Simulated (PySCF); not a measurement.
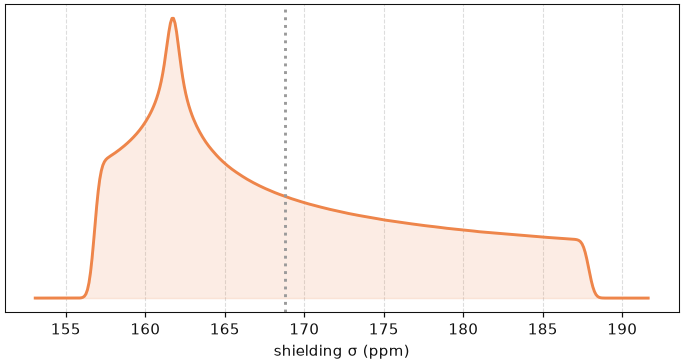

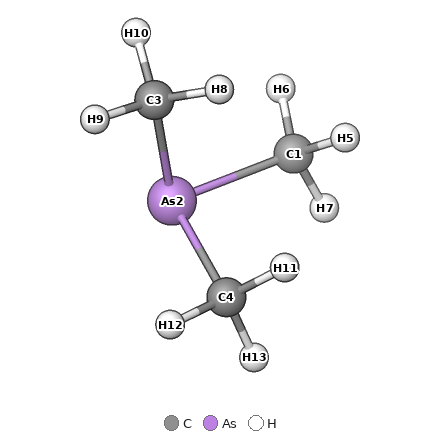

Static powder pattern (¹³C) from GIAO shielding tensors of C₃H₉As (trimethyl arsine), SMILES C[As](C)C, PBE0/pcSseg-1 (IEF-PCM benzene), PySCF, at a PBE0-D3(BJ)/def2-SVP geometry (no frequency check); absolute shielding, one fixed geometry of the isolated molecule without any motion, no dipolar terms. The dotted line is the isotropic value; skew is 3(σiso − σ22)/span.

### The pattern belongs to C4. Give the principal values, span and skew.

C4: σ11, σ22, σ33 = 157, 162, 188 ppm, isotropic 169, span 31 ppm, skew 0.68.

Known limits of this run: relativity, spin-orbit coupling included, is left out, which matters for As nuclei and their neighbours.

The PBE0/pcSseg-1 NMR shielding run behind this (13 atoms in its input) needed 12 s on one thread (processor not recorded).
